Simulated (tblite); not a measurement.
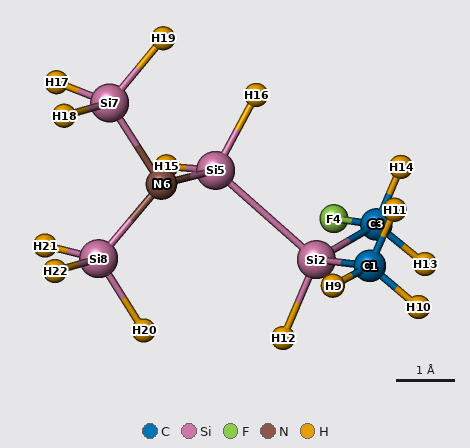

The structure as given in the input (ball-and-stick view, seen at a tilt; atoms are numbered from 1 in the order of the input).

## Geometry relaxation of C2H14FNSi4 (part 1 of 2)

C2H14FNSi4, computed with GFN2-xTB geometry optimisation, gas phase (tblite 0.8.0).

**The input**
```
{"job": {"xc": "GFN2-xTB", "basis": "xTB", "kind": "relax"}, "charge": 0, "multiplicity": 1}
C     -1.864600    -1.144800    -1.584800
Si    -1.764900    -0.304900     0.060100
C     -3.053400     0.972500     0.284300
F     -2.910900     1.584900     1.484900
Si     0.298700     0.787500     0.201500
N      1.627400    -0.171200    -0.234900
Si     2.978800     0.804800    -0.565300
Si     2.041900    -1.250700     1.007000
H     -1.074400    -1.888100    -1.708900
H     -2.835700    -1.660300    -1.688700
H     -1.793700    -0.420700    -2.403100
H     -1.850600    -1.349200     1.140700
H     -4.072000     0.545600     0.263800
H     -3.004300     1.755300    -0.486700
H      0.497400     1.405300     1.535500
H      0.176000     1.896000    -0.777500
H      3.364800     1.619100     0.620500
H      4.118300    -0.054800    -0.973200
H      2.671800     1.694700    -1.700600
H      0.888900    -2.150900     1.255000
H      2.387100    -0.542200     2.261300
H      3.163100    -2.108600     0.569300
```

The first line tells a small driver script what to run in tblite; the rest is the geometry in Å.

Machine: 1 CPU thread, shared host.

Launched with:
```bash
OMP_NUM_THREADS=1 python <driver script> task.json out
```

**What the program printed**
```
step      E/eV     max force
  0    -707.89339    3.319
  1    -708.24674    1.182
  2    -708.31214    0.707
  3    -708.34213    0.695
  4    -708.38300    0.507
  5    -708.41637    0.610
  6    -708.44134    0.478
  7    -708.45911    0.323
  8    -708.47553    0.308
  9    -708.49658    0.439
 10    -708.52199    0.632
 11    -708.54686    0.563
 12    -708.56685    0.324
 13    -708.58237    0.259
 14    -708.59404    0.233
 15    -708.60280    0.244
 16    -708.61011    0.175
 17    -708.61717    0.193
 18    -708.62523    0.241
 19    -708.63375    0.223
 20    -708.63990    0.193
 21    -708.64313    0.126
 22    -708.64496    0.096
 23    -708.64639    0.097
 24    -708.64794    0.095
 25    -708.64955    0.084
 26    -708.65088    0.072
 27    -708.65173    0.056
 28    -708.65222    0.055
 29    -708.65261    0.056
 30    -708.65307    0.056
 31    -708.65361    0.060
 32    -708.65422    0.053
 33    -708.65491    0.063
 34    -708.65563    0.060
 35    -708.65629    0.059
 36    -708.65675    0.052
 37    -708.65710    0.056
 38    -708.65749    0.071
 39    -708.65798    0.067
 40    -708.65853    0.075
 41    -708.65903    0.057
 42    -708.65946    0.053
 43    -708.65990    0.054
 44    -708.66037    0.055
 45    -708.66079    0.052
 46    -708.66109    0.043
 47    -708.66136    0.044
 48    -708.66172    0.056
 49    -708.66221    0.082
 50    -708.66272    0.076
 51    -708.66304    0.039
 52    -708.66304    0.039
 53    -708.66314    0.027
 54    -708.66339    0.026
 55    -708.66348    0.027
 56    -708.66377    0.032
 57    -708.66396    0.030
 58    -708.66414    0.031
 59    -708.66429    0.029
 60    -708.66446    0.035
 61    -708.66463    0.035
 62    -708.66480    0.026
 63    -708.66496    0.027
 64    -708.66510    0.025
 65    -708.66522    0.021
 66    -708.66533    0.023
 67    -708.66546    0.021
 68    -708.66560    0.027
 69    -708.66575    0.029
 70    -708.66593    0.028
 71    -708.66613    0.034
 72    -708.66633    0.037
 73    -708.66651    0.026
 74    -708.66664    0.023
 75    -708.66677    0.029
 76    -708.66693    0.048
 77    -708.66716    0.054
 78    -708.66743    0.046
 79    -708.66768    0.042
 80    -708.66791    0.038
 81    -708.66816    0.063
 82    -708.66848    0.066
 83    -708.66883    0.042
 84    -708.66918    0.049
 85    -708.66955    0.053
 86    -708.67005    0.092
 87    -708.67072    0.106
 88    -708.67141    0.076
 89    -708.67191    0.046
 90    -708.67218    0.034
 91    -708.67239    0.048
 92    -708.67264    0.049
 93    -708.67289    0.035
 94    -708.67313    0.037
 95    -708.67339    0.047
 96    -708.67372    0.056
 97    -708.67411    0.058
 98    -708.67449    0.046
 99    -708.67481    0.037
100    -708.67509    0.036
101    -708.67534    0.041
102    -708.67557    0.038
103    -708.67578    0.029
104    -708.67597    0.030
105    -708.67627    0.040
106    -708.67668    0.045
107    -708.67707    0.039
108    -708.67730    0.027
109    -708.67744    0.025
110    -708.67758    0.028
111    -708.67775    0.034
112    -708.67792    0.040
113    -708.67808    0.041
114    -708.67822    0.035
115    -708.67836    0.033
116    -708.67854    0.042
117    -708.67878    0.056
118    -708.67909    0.063
119    -708.67946    0.049
120    -708.67983    0.038
121    -708.68017    0.047
122    -708.68053    0.059
123    -708.68097    0.074
124    -708.68158    0.060
125    -708.68209    0.046
126    -708.68256    0.056
127    -708.68303    0.060
128    -708.68369    0.080
129    -708.68440    0.073
130    -708.68496    0.059
131    -708.68528    0.032
132    -708.68546    0.027
133    -708.68564    0.031
134    -708.68594    0.046
135    -708.68629    0.049
136    -708.68664    0.042
137    -708.68692    0.032
138    -708.68716    0.033
139    -708.68743    0.038
140    -708.68778    0.052
141    -708.68821    0.066
142    -708.68863    0.058
143    -708.68895    0.042
144    -708.68922    0.038
145    -708.68952    0.042
146    -708.68984    0.054
147    -708.69013    0.040
148    -708.69032    0.038
149    -708.69052    0.040
150    -708.69077    0.054
151    -708.69143    0.073
152    -708.69181    0.060
153    -708.69219    0.038
154    -708.69238    0.035
155    -708.69258    0.045
156    -708.69282    0.048
157    -708.69313    0.046
158    -708.69350    0.051
159    -708.69390    0.049
160    -708.69427    0.053
161    -708.69435    0.047
162    -708.69471    0.033
163    -708.69486    0.033
164    -708.69512    0.037
165    -708.69531    0.049
166    -708.69558    0.040
167    -708.69576    0.029
168    -708.69591    0.026
169    -708.69604    0.030
170    -708.69615    0.023
171    -708.69623    0.020
172    -708.69630    0.021
173    -708.69639    0.030
174    -708.69649    0.033
175    -708.69658    0.023
176    -708.69665    0.023
177    -708.69672    0.019
178    -708.69677    0.023
179    -708.69684    0.020
180    -708.69689    0.016
181    -708.69694    0.014
182    -708.69698    0.013
183    -708.69701    0.011
184    -708.69705    0.015
185    -708.69708    0.016
186    -708.69711    0.015
187    -708.69714    0.012
188    -708.69716    0.012
189    -708.69719    0.014
190    -708.69721    0.014
191    -708.69724    0.015
192    -708.69726    0.014
193    -708.69728    0.011
194    -708.69731    0.015
195    -708.69734    0.015
196    -708.69739    0.016
197    -708.69742    0.013
198    -708.69745    0.013
199    -708.69748    0.012
200    -708.69751    0.017
201    -708.69754    0.020
202    -708.69758    0.016
203    -708.69761    0.015
204    -708.69764    0.011
205    -708.69767    0.014
206    -708.69769    0.014
207    -708.69772    0.014
208    -708.69774    0.014
209    -708.69777    0.011
210    -708.69779    0.010
211    -708.69781    0.010
212    -708.69783    0.011
213    -708.69787    0.016
214    -708.69792    0.019
215    -708.69797    0.017
216    -708.69800    0.013
217    -708.69804    0.014
218    -708.69808    0.019
219    -708.69814    0.020
220    -708.69818    0.014
221    -708.69821    0.011
222    -708.69824    0.013
223    -708.69828    0.020
224    -708.69832    0.020
225    -708.69836    0.012
226    -708.69838    0.011
227    -708.69839    0.013
228    -708.69841    0.015
229    -708.69842    0.013
230    -708.69844    0.013
231    -708.69846    0.012
232    -708.69847    0.008
233    -708.69847    0.008
234    -708.69848    0.006
235    -708.69849    0.007
236    -708.69849    0.005
237    -708.69849    0.004
238    -708.69850    0.004
239    -708.69850    0.005
240    -708.69851    0.005
241    -708.69851    0.005
242    -708.69852    0.003
```

**Trajectory as extended XYZ (Å, eV, eV/Å), 12 frames, from step=0 to step=242**
```
22
Properties=species:S:1:pos:R:3:forces:R:3 step=0 energy=-707.89339
C    -1.8646   -1.1448   -1.5848   -0.7840  -0.6200  -1.0790
Si   -1.7649   -0.3049    0.0601    2.8160  -1.2980   1.1830
C    -3.0534    0.9725    0.2843   -1.7550   0.6580  -0.6560
F    -2.9109    1.5849    1.4849    0.0570   0.4480   0.7210
Si    0.2987    0.7875    0.2015   -2.5380   1.1670   0.3230
N     1.6274   -0.1712   -0.2349    0.1680  -0.3060  -0.4780
Si    2.9788    0.8048   -0.5653    1.9140   1.1100  -0.8620
Si    2.0419   -1.2507    1.0070    0.2430  -1.9700   1.3430
H    -1.0744   -1.8881   -1.7089   -0.1960   0.2290   0.0270
H    -2.8357   -1.6603   -1.6887    0.4460   0.0910  -0.1790
H    -1.7937   -0.4207   -2.4031    0.0330  -0.2520   0.1130
H    -1.8506   -1.3492    1.1407   -0.3180   0.3090  -0.2940
H    -4.0720    0.5456    0.2638    0.1070   0.2500   0.0320
H    -3.0043    1.7553   -0.4867   -0.0750  -0.0280   0.1330
H     0.4974    1.4053    1.5355    0.0460   0.0360  -0.2180
H     0.1760    1.8960   -0.7775    0.2840  -0.0270   0.1110
H     3.3648    1.6191    0.6205   -0.0470  -0.1890  -0.3550
H     4.1183   -0.0548   -0.9732   -0.3510   0.1670   0.1670
H     2.6718    1.6947   -1.7006   -0.0560  -0.1810   0.2400
H     0.8889   -2.1509    1.2550    0.1860   0.3120  -0.1030
H     2.3871   -0.5422    2.2613   -0.0080  -0.1950  -0.2060
H     3.1631   -2.1086    0.5693   -0.1710   0.2920   0.0370
22
Properties=species:S:1:pos:R:3:forces:R:3 step=22 energy=-708.64496
C    -1.9075   -1.1935   -1.6164    0.0140  -0.0100   0.0110
Si   -1.6653   -0.3692    0.0858    0.0050   0.0780  -0.0080
C    -3.0899    0.9262    0.2597    0.0240  -0.0440  -0.0020
F    -2.9209    1.5735    1.4753   -0.0740   0.0240  -0.0560
Si    0.2424    0.9344    0.2914    0.0280   0.0520   0.0120
N     1.7570    0.0609    0.1174   -0.0220   0.0390  -0.0090
Si    3.1192    0.8933   -0.5932   -0.0070  -0.0380  -0.0060
Si    2.0567   -1.3403    1.1092   -0.0260   0.0400  -0.0520
H    -1.1337   -1.9368   -1.7800   -0.0090  -0.0320  -0.0250
H    -2.8700   -1.6921   -1.6953    0.0140  -0.0060  -0.0330
H    -1.8393   -0.4724   -2.4268   -0.0130  -0.0010   0.0150
H    -2.0177   -1.3816    1.1055    0.0720   0.0180  -0.0060
H    -4.0938    0.4929    0.2795    0.0380   0.0330   0.0270
H    -3.0687    1.7083   -0.5061    0.0090  -0.0480   0.0530
H     0.3079    1.6932    1.5503   -0.0120  -0.0180   0.0560
H     0.2777    1.9581   -0.7704   -0.0070  -0.0150  -0.0270
H     3.7327    1.8021    0.3786   -0.0040   0.0110  -0.0010
H     4.0869   -0.1142   -1.0162    0.0020  -0.0450   0.0090
H     2.6377    1.6316   -1.7586   -0.0310  -0.0060   0.0250
H     0.8063   -2.1034    1.1301   -0.0030   0.0020   0.0130
H     2.4480   -0.9409    2.4653    0.0000  -0.0350  -0.0080
H     3.1237   -2.1109    0.4750    0.0030   0.0010   0.0130
22
Properties=species:S:1:pos:R:3:forces:R:3 step=44 energy=-708.66037
C    -1.8872   -1.1848   -1.6073    0.0160   0.0120   0.0180
Si   -1.6234   -0.3357    0.0845    0.0320  -0.0330  -0.0300
C    -3.1004    0.8927    0.2471   -0.0010   0.0110   0.0120
F    -2.9676    1.5918    1.4355   -0.0200   0.0310   0.0190
Si    0.2554    1.0027    0.3191   -0.0360  -0.0310   0.0070
N     1.7478    0.0956    0.1437   -0.0190  -0.0100   0.0000
Si    3.1190    0.8743   -0.6026   -0.0030   0.0060   0.0040
Si    2.0207   -1.3365    1.0964    0.0050  -0.0080   0.0160
H    -1.1242   -1.9387   -1.7782   -0.0140   0.0170  -0.0100
H    -2.8565   -1.6742   -1.6770    0.0380   0.0090   0.0090
H    -1.8259   -0.4659   -2.4213    0.0120  -0.0270   0.0090
H    -1.8762   -1.3566    1.1242   -0.0230   0.0220  -0.0130
H    -4.0856    0.4238    0.2814   -0.0050  -0.0320   0.0100
H    -3.1097    1.6467   -0.5437   -0.0100   0.0150  -0.0150
H     0.3042    1.7217    1.6021    0.0120  -0.0010   0.0260
H     0.3095    2.0404   -0.7260    0.0000   0.0040  -0.0070
H     3.7617    1.7945    0.3397    0.0100  -0.0030  -0.0120
H     4.0470   -0.1754   -1.0116    0.0140   0.0020  -0.0110
H     2.6130    1.5983   -1.7657    0.0140   0.0040  -0.0120
H     0.7657   -2.0893    1.1122   -0.0120   0.0070  -0.0080
H     2.4275   -0.9958    2.4642   -0.0020   0.0040  -0.0160
H     3.0747   -2.1104    0.4436   -0.0070   0.0010   0.0040
22
Properties=species:S:1:pos:R:3:forces:R:3 step=66 energy=-708.66533
C    -1.8543   -1.1762   -1.5980    0.0070   0.0000   0.0020
Si   -1.6262   -0.3169    0.0917    0.0080   0.0010   0.0110
C    -3.1256    0.8896    0.2457    0.0060  -0.0020  -0.0030
F    -3.0027    1.6210    1.4160   -0.0010   0.0000  -0.0040
Si    0.2578    1.0106    0.3372   -0.0060   0.0090   0.0130
N     1.7443    0.0976    0.1366   -0.0050  -0.0150  -0.0030
Si    3.1175    0.8643   -0.6180    0.0080   0.0050  -0.0070
Si    2.0089   -1.3373    1.0873   -0.0050  -0.0150   0.0120
H    -1.0801   -1.9213   -1.7519    0.0110   0.0000  -0.0040
H    -2.8145   -1.6794   -1.6794    0.0030   0.0000   0.0060
H    -1.7887   -0.4652   -2.4176    0.0090   0.0020  -0.0010
H    -1.8881   -1.3376    1.1296   -0.0110   0.0120  -0.0050
H    -4.0955    0.3901    0.3027    0.0080   0.0030   0.0000
H    -3.1649    1.6246   -0.5625   -0.0120  -0.0050  -0.0020
H     0.3321    1.6956    1.6385   -0.0090   0.0060   0.0070
H     0.3174    2.0663   -0.6897   -0.0030  -0.0010   0.0080
H     3.7808    1.7826    0.3106    0.0020   0.0060   0.0140
H     4.0404   -0.1896   -1.0281    0.0040  -0.0140  -0.0130
H     2.6171    1.5913   -1.7810   -0.0090   0.0050  -0.0210
H     0.7398   -2.0681    1.1001    0.0140  -0.0060   0.0020
H     2.4190   -0.9992    2.4549   -0.0020  -0.0030  -0.0180
H     3.0550   -2.1234    0.4355   -0.0190   0.0090   0.0060
```

Run time: the GFN2-xTB geometry optimisation behind this (22 atoms in its input) needed 2.7 s of wall time on one thread of Arm Neoverse V1. The machine was shared, so the time is rough.
